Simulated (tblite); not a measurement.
Run report: C6H10AlNO, saddle-point search

The run: saddle-point search of C6H10AlNO. Method and program: GFN2-xTB saddle search (eigenvector following) and harmonic vibrations, gas phase (tblite 0.8.0).

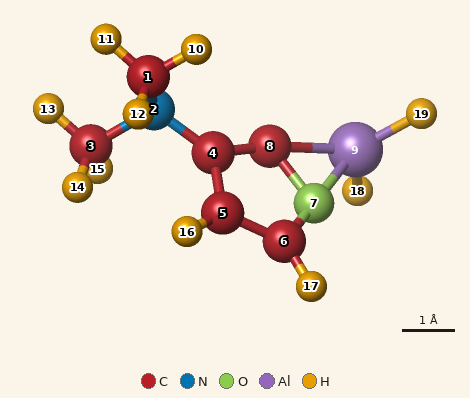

Figure 1. The input geometry (ball-and-stick view, seen at a tilt; atoms are numbered from 1 in the order of the input). Sticks mark near contacts.

### The input
```
{"job": {"xc": "GFN2-xTB", "basis": "xTB", "kind": "saddle"}, "charge": 0, "multiplicity": 1}
C     -2.007039    -0.431993     1.486899
N     -1.463276    -0.119596     0.177696
C     -2.276763    -0.667562    -0.892476
C     -0.104701    -0.509800     0.062339
C      0.328176    -1.865548     0.147201
C      1.674745    -1.863024    -0.005567
O      2.112664    -0.606159    -0.179298
C      0.997985     0.282018    -0.140749
Al     2.722790     1.158604    -0.422982
H     -1.372236     0.016047     2.249785
H     -3.004016     0.001959     1.560962
H     -2.073961    -1.513857     1.672688
H     -3.274549    -0.234170    -0.826418
H     -2.359668    -1.763169    -0.845600
H     -1.836717    -0.389957    -1.849034
H     -0.307487    -2.713517     0.302935
H      2.398984    -2.656152    -0.009257
H      3.264703     1.347363    -1.857752
H      3.565105     1.609604     0.791496
```

The first line tells a small driver script what to run in tblite; the rest is the geometry in Å.

Command:
```bash
OMP_NUM_THREADS=1 python <driver script> task.json out
```

### What the program printed
```
step      E/eV     max force
  0    -707.20970   0.3552
  1    -707.23276   0.0845
  2    -707.23407   0.0140
  3    -707.23413   0.0158
  4    -707.23415   0.0014
lowest wavenumbers (cm-1): -54.7 117.5 145.9 149.8 209.5 210.2
```

### Trajectory as extended XYZ (Å, eV, eV/Å), 5 frames, from step=0 to step=4
```
19
Properties=species:S:1:pos:R:3:forces:R:3 step=0 energy=-707.20970
C    -2.0070   -0.4320    1.4869    0.0660   0.0540  -0.0510
N    -1.4633   -0.1196    0.1777    0.0590   0.2940  -0.0360
C    -2.2768   -0.6676   -0.8925    0.0750   0.0610   0.0240
C    -0.1047   -0.5098    0.0623   -0.1100  -0.0610   0.0180
C     0.3282   -1.8655    0.1472    0.3340  -0.1180  -0.0260
C     1.6747   -1.8630   -0.0056   -0.0310  -0.0440   0.0080
O     2.1127   -0.6062   -0.1793   -0.0940  -0.0360   0.0140
C     0.9980    0.2820   -0.1407   -0.3010  -0.0010   0.0340
Al    2.7228    1.1586   -0.4230    0.0240   0.0500  -0.0080
H    -1.3722    0.0160    2.2498   -0.0010   0.0050  -0.0070
H    -3.0040    0.0020    1.5610    0.0130  -0.0230  -0.0030
H    -2.0740   -1.5139    1.6727   -0.0550  -0.0190   0.0460
H    -3.2745   -0.2342   -0.8264    0.0140  -0.0220   0.0040
H    -2.3597   -1.7632   -0.8456   -0.0640  -0.0260  -0.0280
H    -1.8367   -0.3900   -1.8490    0.0000   0.0060   0.0060
H    -0.3075   -2.7135    0.3029    0.0550  -0.0860   0.0020
H     2.3990   -2.6562   -0.0093    0.0120  -0.0120   0.0000
H     3.2647    1.3474   -1.8578    0.0010  -0.0120  -0.0020
H     3.5651    1.6096    0.7915    0.0010  -0.0110   0.0040
19
Properties=species:S:1:pos:R:3:forces:R:3 step=1 energy=-707.23276
C    -2.0082   -0.4139    1.4864   -0.0030   0.0000  -0.0040
N    -1.4481   -0.1353    0.1776   -0.0270   0.0380  -0.0010
C    -2.2781   -0.6495   -0.8953   -0.0020   0.0010   0.0050
C    -0.1042   -0.5651    0.0678   -0.0130  -0.0160   0.0030
C     0.3619   -1.9155    0.1485    0.0780  -0.0320  -0.0060
C     1.7068   -1.8792   -0.0075   -0.0190  -0.0010   0.0020
O     2.1140   -0.6118   -0.1790   -0.0290  -0.0120   0.0040
C     0.9782    0.2496   -0.1355   -0.0490  -0.0130   0.0070
Al    2.6827    1.1691   -0.4196   -0.0010   0.0010   0.0000
H    -1.3534    0.0102    2.2464   -0.0130  -0.0090  -0.0080
H    -2.9848    0.0675    1.5561    0.0410  -0.0230  -0.0050
H    -2.1334   -1.4911    1.6847   -0.0060   0.0450   0.0030
H    -3.2562   -0.1694   -0.8386    0.0410  -0.0220   0.0000
H    -2.4205   -1.7417   -0.8488   -0.0080   0.0430  -0.0100
H    -1.8175   -0.3947   -1.8489   -0.0110  -0.0070   0.0120
H    -0.2418   -2.7889    0.3033    0.0280   0.0040  -0.0040
H     2.4495   -2.6559   -0.0148   -0.0050   0.0060   0.0000
H     3.2186    1.3672   -1.8556   -0.0010  -0.0020   0.0000
H     3.5192    1.6295    0.7956   -0.0010  -0.0020   0.0000
19
Properties=species:S:1:pos:R:3:forces:R:3 step=2 energy=-707.23407
C    -2.0084   -0.4087    1.4866   -0.0020  -0.0050  -0.0030
N    -1.4447   -0.1409    0.1778   -0.0120  -0.0070   0.0020
C    -2.2784   -0.6442   -0.8965   -0.0010  -0.0040   0.0040
C    -0.1042   -0.5803    0.0693    0.0020  -0.0020   0.0000
C     0.3710   -1.9289    0.1489    0.0050  -0.0040   0.0000
C     1.7150   -1.8837   -0.0079   -0.0050   0.0030   0.0000
O     2.1141   -0.6141   -0.1788   -0.0040  -0.0010   0.0010
C     0.9731    0.2399   -0.1340    0.0020  -0.0040   0.0000
Al    2.6716    1.1703   -0.4186   -0.0020  -0.0030   0.0000
H    -1.3517    0.0139    2.2452    0.0010  -0.0010   0.0010
H    -2.9801    0.0805    1.5525    0.0070  -0.0020  -0.0020
H    -2.1438   -1.4824    1.6919   -0.0010   0.0100  -0.0010
H    -3.2510   -0.1557   -0.8389    0.0080  -0.0020   0.0010
H    -2.4325   -1.7342   -0.8550   -0.0010   0.0110   0.0000
H    -1.8155   -0.3909   -1.8488    0.0000  -0.0010  -0.0010
H    -0.2236   -2.8085    0.3033    0.0070   0.0080  -0.0020
H     2.4622   -2.6560   -0.0162   -0.0030   0.0030   0.0000
H     3.2055    1.3713   -1.8549    0.0000   0.0000   0.0000
H     3.5061    1.6337    0.7968    0.0000   0.0000   0.0000
19
Properties=species:S:1:pos:R:3:forces:R:3 step=3 energy=-707.23413
C    -2.0087   -0.4086    1.4865   -0.0060  -0.0010   0.0070
N    -1.4441   -0.1440    0.1779   -0.0040  -0.0020   0.0010
C    -2.2789   -0.6446   -0.8963   -0.0070  -0.0020  -0.0050
C    -0.1036   -0.5833    0.0694    0.0010   0.0000   0.0000
C     0.3736   -1.9311    0.1486   -0.0010   0.0020   0.0000
C     1.7174   -1.8837   -0.0084    0.0000   0.0000   0.0000
O     2.1146   -0.6137   -0.1789    0.0000   0.0010   0.0000
C     0.9726    0.2384   -0.1337    0.0000   0.0010   0.0000
Al    2.6693    1.1717   -0.4182    0.0000   0.0000   0.0000
H    -1.3469    0.0059    2.2455   -0.0080  -0.0050  -0.0050
H    -2.9756    0.0906    1.5540    0.0140  -0.0070   0.0000
H    -2.1553   -1.4815    1.6898    0.0020   0.0140  -0.0010
H    -3.2474   -0.1468   -0.8430    0.0140  -0.0070  -0.0020
H    -2.4433   -1.7330   -0.8503    0.0020   0.0130  -0.0020
H    -1.8111   -0.3995   -1.8487   -0.0060  -0.0030   0.0070
H    -0.2193   -2.8114    0.3028   -0.0010  -0.0020   0.0000
H     2.4657   -2.6548   -0.0169    0.0000   0.0000   0.0000
H     3.2027    1.3741   -1.8545    0.0000   0.0000   0.0000
H     3.5031    1.6362    0.7972    0.0000   0.0000   0.0000
19
Properties=species:S:1:pos:R:3:forces:R:3 step=4 energy=-707.23415
C    -2.0089   -0.4090    1.4866    0.0000  -0.0010   0.0000
N    -1.4441   -0.1439    0.1781    0.0000   0.0000   0.0000
C    -2.2787   -0.6440   -0.8964    0.0000  -0.0010   0.0010
C    -0.1037   -0.5831    0.0696    0.0000   0.0000   0.0000
C     0.3735   -1.9309    0.1491    0.0000   0.0000   0.0000
C     1.7174   -1.8837   -0.0080    0.0000   0.0000   0.0000
O     2.1145   -0.6137   -0.1789    0.0000   0.0000   0.0000
C     0.9726    0.2385   -0.1339    0.0000   0.0000   0.0000
Al    2.6693    1.1715   -0.4187    0.0000   0.0000   0.0000
H    -1.3479    0.0057    2.2458    0.0000   0.0000   0.0000
H    -2.9757    0.0892    1.5538    0.0000   0.0000   0.0000
H    -2.1546   -1.4815    1.6897    0.0000   0.0000   0.0000
H    -3.2472   -0.1472   -0.8427    0.0000   0.0000   0.0000
H    -2.4422   -1.7322   -0.8515    0.0000   0.0000   0.0000
H    -1.8116   -0.3980   -1.8486    0.0000   0.0000   0.0000
H    -0.2194   -2.8113    0.3036    0.0000   0.0010   0.0000
H     2.4656   -2.6548   -0.0164    0.0000   0.0000   0.0000
H     3.2027    1.3734   -1.8550    0.0000   0.0000   0.0000
H     3.5033    1.6362    0.7965    0.0000   0.0000   0.0000
```

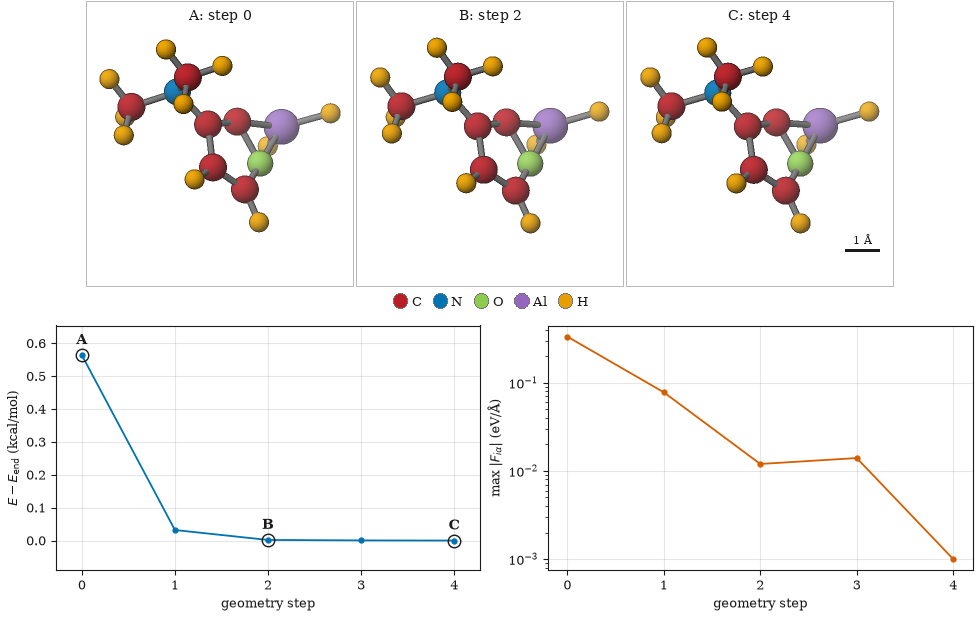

Figure 2. Frames of the saddle-point search (ball-and-stick view, seen at a tilt) above the curves, on which the letters mark them (steps are counted from 0).

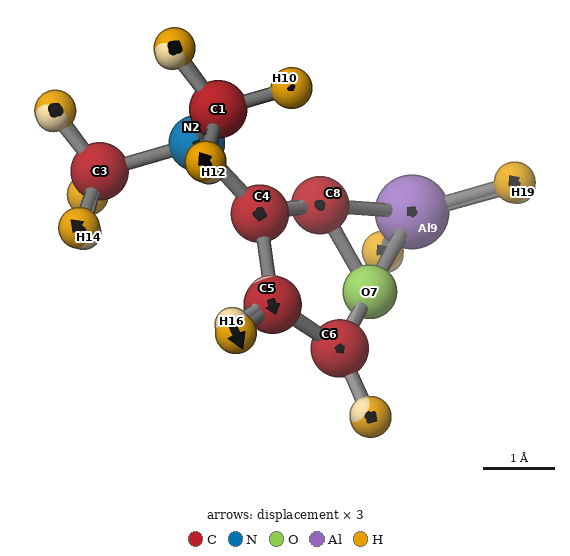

Figure 3. Start (faint) and end (solid) with the displacements as black arrows, magnified 3 times (ball-and-stick view, seen at a tilt). The two geometries are laid on each other by the best rigid fit. Over 4 geometry steps the energy falls by 0.56 kcal/mol. The largest force component goes from 0.33 to 0.001 eV/Å. The atom that moves furthest after the best rigid fit is H16 (0.13 Å). Largest moves by element: H 0.13 Å, C 0.08 Å, Al 0.06 Å, N 0.03 Å, O 0.01 Å. Among the contacts that change: C4–C5 1.426 → 1.432 Å. Among the angles that change: N2–C4–C5 123.2° → 127.1°, N2–C4–C8 128.5° → 124.7°. (Atoms are counted from 1 in the order of the input.)

### Summary

```json
{"quantity": "outcome", "value": "converged"}
{"quantity": "total energy", "value": "−707.2341 eV"}
{"quantity": "point group", "value": "Cs"}
{"quantity": "hardware", "value": "1 CPU thread, shared host"}
{"quantity": "wall time", "value": "4.5 s"}
{"quantity": "peak memory", "value": "0.2 GiB"}
```

Hardware used: one thread of Arm Neoverse V2. The machine was shared with other jobs.
